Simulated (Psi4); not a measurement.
## Geometry relaxation, with input and output: SiH$_{4}$ (part 1 of 3)

SiH$_{4}$, SMILES [SiH4], computed with PBE0/def2-SVP, RKS, dispersion D4 (Psi4 1.11).

The geometry comes from this level: PBE0-D4/def2-TZVP.

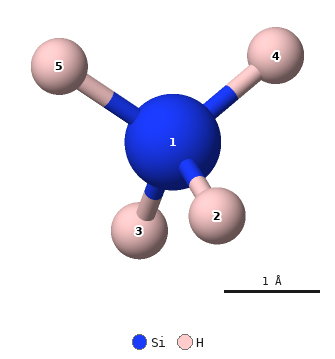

Fig. 1: The starting structure (ball-and-stick view, seen at a tilt; atoms are numbered from 1 in the order of the input). Bond lengths as drawn: H–Si 1.48 Å.

### Summary

| quantity | value |
| --- | --- |
| outcome | converged |
| total energy | −291.654087 hartree |
| dispersion energy | −0.001271 hartree |
| basis functions | 38 |
| HOMO | −9.84 eV |
| LUMO | 1.47 eV |
| dipole moment | 0.00 D |
| hardware | 1 thread of AMD EPYC (Zen 3), 192 GiB of memory available, shared host |
| wall time | 12 s |
| peak memory | 0.35 GiB |

### Input file (job.in)
```
memory 1600 mb

molecule geom {
  Si
  H 1 1.484596
  H 1 1.484602 2 109.45802
  H 1 1.484553 2 109.4747 3 -119.99887
  H 1 1.484636 4 109.47908 2 120.00375
}

set geom_maxiter 60

E = optimize('pbe0-d4/def2-SVP')
```

Launch command:
```bash
psi4 -n 1 job.in job.out
```

### The program's output
```
Psi4 1.11 release

gradient() will perform analytic gradient computation.

   => Loading Basis Set <=

    Name: DEF2-SVP
    Role: ORBITAL
    Keyword: BASIS

   => PBE0-D4(BJ,EEQ)ATM: Empirical Dispersion <=

        a1 =       0.400856
        a2 =       5.029288
       alp =      16.000000
        s6 =       1.000000
        s8 =       1.200655
        s9 =       1.000000
        ga =       3.000000
        gc =       2.000000
        wf =       6.000000

         ---------------------------------------------------------
                                   SCF
                              RKS Reference
                        1 Threads,   1525 MiB Core
         ---------------------------------------------------------

  ==> Geometry <==

    Molecular point group: c1
    Full point group: C1

    Geometry (in Angstrom), charge = 0, multiplicity = 1:

       Center              X                  Y                   Z               Mass
    ------------   -----------------  -----------------  -----------------  -----------------
         SI          -0.000006605331    -0.000010697852    -0.000009452990    27.976926534650
         H           -0.000006605331    -0.000010697852     1.484586547010     1.007825032230
         H           -0.000006605331     1.399799468478    -0.494554290839     1.007825032230
         H           -1.212126828867    -0.699796761293    -0.494945447761     1.007825032230
         H            1.212323401588    -0.699695040120    -0.494824396178     1.007825032230

  Running in c1 symmetry.

  Rotational constants: A =      2.84607  B =      2.84604  C =      2.84571 [cm^-1]
  Rotational constants: A =  85323.16499  B =  85321.98622  C =  85312.17889 [MHz]
  Nuclear repulsion =   21.270587480828532

  Charge       = 0
  Multiplicity = 1
  Electrons    = 18
  Nalpha       = 9
  Nbeta        = 9

  ==> Algorithm <==

  SCF Algorithm Type is DF.
  DIIS enabled.
  MOM disabled.
  Fractional occupation disabled.
  Guess Type is SAD.
  Energy threshold   = 1.00e-08
  Density threshold  = 1.00e-08
  Integral threshold = 1.00e-12

  ==> Primary Basis <==

  Basis Set: DEF2-SVP
    Blend: DEF2-SVP
    Number of shells: 20
    Number of basis functions: 38
    Number of Cartesian functions: 39
    Spherical Harmonics?: true
    Max angular momentum: 2

  ==> DFT Potential <==

   => LibXC <=

    Version 7.1.2

   => Composite Functional: PBE0-D4BJEEQATM <=

    PBE0-d4bjeeqatm Hyb-GGA Exchange-Correlation Functional

    Deriv               =              1
    GGA                 =           TRUE
    Meta                =          FALSE

    Exchange Hybrid     =           TRUE
    MP2 Hybrid          =          FALSE

   => Exchange Functionals <=

    0.7500   Perdew, Burke & Ernzerhof

   => Exact (HF) Exchange <=

    0.2500               HF

   => Correlation Functionals <=

    1.0000   Perdew, Burke & Ernzerhof

   => LibXC Density Thresholds  <==

    XC_HYB_GGA_XC_PBEH:  1.00E-15

   => Molecular Quadrature <=

    Radial Scheme          =       TREUTLER
    Pruning Scheme         =           NONE
    Nuclear Scheme         =       TREUTLER

    Blocking Scheme        =         OCTREE
    BS radius alpha        =              1
    Pruning alpha          =              1
    Radial Points          =             75
    Spherical Points       =            302
    Total Points           =         109265
    Total Blocks           =            871
    Max Points             =            256
    Max Functions          =             38
    Weights Tolerance      =       1.00E-15

   => Loading Basis Set <=

    Name: (DEF2-SVP AUX)
    Role: JKFIT
    Keyword: DF_BASIS_SCF

  ==> Integral Setup <==

  DFHelper Memory: AOs need 0.003 GiB; user supplied 1.002 GiB.
  SCF_SUBTYPE=INCORE selected. In-core MEM_DF algorithm will be used.
  Using in-core AOs.

  ==> MemDFJK: Density-Fitted J/K Matrices <==

    J tasked:                   Yes
    K tasked:                   Yes
    wK tasked:                   No
    Memory [MiB]:              1026
    Algorithm:                 Core
    Schwarz Cutoff:           1E-12
    Mask sparsity (%):       0.0000
    Fitting Condition:        1E-10

   => Auxiliary Basis Set <=

  Basis Set: (DEF2-SVP AUX)
    Blend: DEF2-UNIVERSAL-JKFIT
    Number of shells: 62
    Number of basis functions: 200
    Number of Cartesian functions: 235
    Spherical Harmonics?: true
    Max angular momentum: 4

  Cached 100.0% of DFT collocation blocks in 0.115 [GiB].

  Minimum eigenvalue in the overlap matrix is 1.1919526214E-02.
  Reciprocal condition number of the overlap matrix is 2.8489485887E-03.
    Using symmetric orthogonalization.

  ==> Pre-Iterations <==

  SCF Guess: Superposition of Atomic Densities via on-the-fly atomic UHF (no occupation information).

   -------------------------
    Irrep   Nso     Nmo
   -------------------------
     A         38      38
   -------------------------
    Total      38      38
   -------------------------

  ==> Iterations <==

                           Total Energy        Delta E     RMS |[F,P]|

   @DF-RKS iter SAD:  -291.29184791438439   -2.91292e+02   0.00000e+00
   @DF-RKS iter   1:  -291.63297223453537   -3.41124e-01   4.16137e-03 ADIIS/DIIS
   @DF-RKS iter   2:  -291.64766958359212   -1.46973e-02   2.46643e-03 ADIIS/DIIS
   @DF-RKS iter   3:  -291.65398046360644   -6.31088e-03   9.42304e-05 DIIS
   @DF-RKS iter   4:  -291.65399155452303   -1.10909e-05   8.44571e-06 DIIS
   @DF-RKS iter   5:  -291.65399165463532   -1.00112e-07   5.08926e-07 DIIS
   @DF-RKS iter   6:  -291.65399165494063   -3.05306e-10   3.81581e-08 DIIS
   @DF-RKS iter   7:  -291.65399165494267   -2.04636e-12   4.99806e-09 DIIS
  Energy and wave function converged.

  ==> Post-Iterations <==

   Electrons on quadrature grid:
      Ntotal   =   17.9999997924 ; deviation = -2.076e-07

    Orbital Energies [Eh]
    ---------------------

    Doubly Occupied:

       1A    -66.234877     2A     -5.331716     3A     -3.668437
       4A     -3.668437     5A     -3.668436     6A     -0.562103
       7A     -0.362194     8A     -0.362176     9A     -0.362160

    Virtual:

      10A      0.054996    11A      0.055013    12A      0.055027
      13A      0.101024    14A      0.247861    15A      0.321975
      16A      0.321988    17A      0.321994    18A      0.420366
      19A      0.420369    20A      0.533236    21A      0.533251
      22A      0.533263    23A      0.637191    24A      0.911587
      25A      0.911622    26A      0.911645    27A      1.378221
      28A      1.378223    29A      1.378245    30A      1.650227
      31A      1.650292    32A      1.650370    33A      1.775539
      34A      1.775568    35A      1.950692    36A      2.198260
      37A      2.198267    38A      2.198330

    Final Occupation by Irrep:
              A
    DOCC [     9 ]
    NA   [     9 ]
    NB   [     9 ]

  @DF-RKS Final Energy:  -291.65399165494267

   => Energetics <=

    Nuclear Repulsion Energy =             21.2705874808285316
    One-Electron Energy =                -445.5041706623520099
    Two-Electron Energy =                 149.3783725489596463
    DFT Exchange-Correlation Energy =     -16.7975101864789522
    Empirical Dispersion Energy =          -0.0012708358998264
    VV10 Nonlocal Energy =                  0.0000000000000000
    Total Energy =                       -291.6539916549426721

Computation Completed

Properties will be evaluated at   0.000000,   0.000000,   0.000000 [a0]

Properties computed using the SCF density matrix

 Multipole Moments:

 ------------------------------------------------------------------------------------
     Multipole            Electronic (a.u.)      Nuclear  (a.u.)        Total (a.u.)
 ------------------------------------------------------------------------------------

 L = 1.  Multiply by 2.5417464519 to convert [e a0] to [Debye]
 Dipole X            :         -0.0002650            0.0001718           -0.0000933
 Dipole Y            :         -0.0004149            0.0002782           -0.0001367
 Dipole Z            :         -0.0003659            0.0002458           -0.0001201
 Magnitude           :                                                    0.0002045

 ------------------------------------------------------------------------------------

	total time  =          5 seconds =       0.08 minutes

         ------------------------------------------------------------
                                   SCF GRAD
         ------------------------------------------------------------

  ==> Geometry <==

    Molecular point group: c1
    Full point group: C1

    Geometry (in Angstrom), charge = 0, multiplicity = 1:

       Center              X                  Y                   Z               Mass
    ------------   -----------------  -----------------  -----------------  -----------------
         SI          -0.000006605331    -0.000010697852    -0.000009452990    27.976926534650
         H           -0.000006605331    -0.000010697852     1.484586547010     1.007825032230
         H           -0.000006605331     1.399799468478    -0.494554290839     1.007825032230
         H           -1.212126828867    -0.699796761293    -0.494945447761     1.007825032230
         H            1.212323401588    -0.699695040120    -0.494824396178     1.007825032230

  Nuclear repulsion =   21.270587480828528

  ==> Basis Set <==

  Basis Set: DEF2-SVP
    Blend: DEF2-SVP
    Number of shells: 20
    Number of basis functions: 38
    Number of Cartesian functions: 39
    Spherical Harmonics?: true
    Max angular momentum: 2

  ==> DFJKGrad: Density-Fitted SCF Gradients <==

    Gradient:                    1
    J tasked:                  Yes
    K tasked:                  Yes
    wK tasked:                  No
    Integrals threads:           1
    Memory [MiB]:             1144
    Schwarz Cutoff:          1E-12
    Fitting Condition:       1E-10

   => Auxiliary Basis Set <=

  Basis Set: (DEF2-SVP AUX)
    Blend: DEF2-UNIVERSAL-JKFIT
    Number of shells: 62
    Number of basis functions: 200
    Number of Cartesian functions: 235
    Spherical Harmonics?: true
    Max angular momentum: 4

   => Molecular Quadrature <=

    Radial Scheme          =       TREUTLER
    Pruning Scheme         =           NONE
    Nuclear Scheme         =       TREUTLER

    Blocking Scheme        =         OCTREE
    BS radius alpha        =              1
    Pruning alpha          =              1
    Radial Points          =             75
    Spherical Points       =            302
    Total Points           =         109265
    Total Blocks           =            871
    Max Points             =            256
    Max Functions          =             38
    Weights Tolerance      =       1.00E-15

  -Total Gradient:
     Atom            X                  Y                   Z
    ------   -----------------  -----------------  -----------------
       1       -0.000030642808    -0.000017150307    -0.000013348190
       2        0.000002969063     0.000009484111    -0.003061529070
       3        0.000001868615    -0.002880685170     0.001028543514
       4        0.002507528157     0.001450611938     0.001026425090
       5       -0.002482336458     0.001438267561     0.001019981568

	total time  =          0 seconds =       0.00 minutes

    			-----------------------------------------

    			 OPTKING 3.0: for geometry optimizations

    			        with contributions from

    			-----------------------------------------

	                            ===> Fragment 1 <==

	 Z (Atomic Numbers)          Masses                          Geom
	      14.000000            27.976927         -0.00001248 -0.00002022 -0.00001786
	       1.000000             1.007825         -0.00001248 -0.00002022  2.80546198
	       1.000000             1.007825         -0.00001248  2.64523763 -0.93457216
	       1.000000             1.007825         -2.29058774 -1.32242422 -0.93531134
	       1.000000             1.007825          2.29095920 -1.32223200 -0.93508259

	 - Coordinate -           - BOHR/RAD -       - ANG/DEG -
	 R(1,2)           =         2.805480           1.484596
	 R(1,3)           =         2.805491           1.484602
	 R(1,4)           =         2.805399           1.484553
	 R(1,5)           =         2.805555           1.484636
	 B(2,1,3)         =         1.910403         109.458020
	 B(2,1,4)         =         1.910694         109.474700
	 B(2,1,5)         =         1.910588         109.468612
	 B(3,1,4)         =         1.910702         109.475159
	 B(3,1,5)         =         1.910642         109.471751
	 B(4,1,5)         =         1.910770         109.479080
	 O(2,1,3,4)       =         0.955452          54.743361
	 O(2,1,3,5)       =        -0.955588         -54.751153
	 O(2,1,4,5)       =         0.955233          54.730809
	 O(3,1,2,4)       =        -0.955448         -54.743132
	 O(3,1,2,5)       =         0.955560          54.749583
	 O(3,1,4,5)       =        -0.955170         -54.727211
	 O(4,1,2,3)       =         0.955302          54.734793
	 O(4,1,2,5)       =        -0.955141         -54.725576
	 O(4,1,3,5)       =         0.955106          54.723547
	 O(5,1,2,3)       =        -0.955468         -54.744287
	 O(5,1,2,4)       =         0.955195          54.728619
	 O(5,1,3,4)       =        -0.955136         -54.725251
```
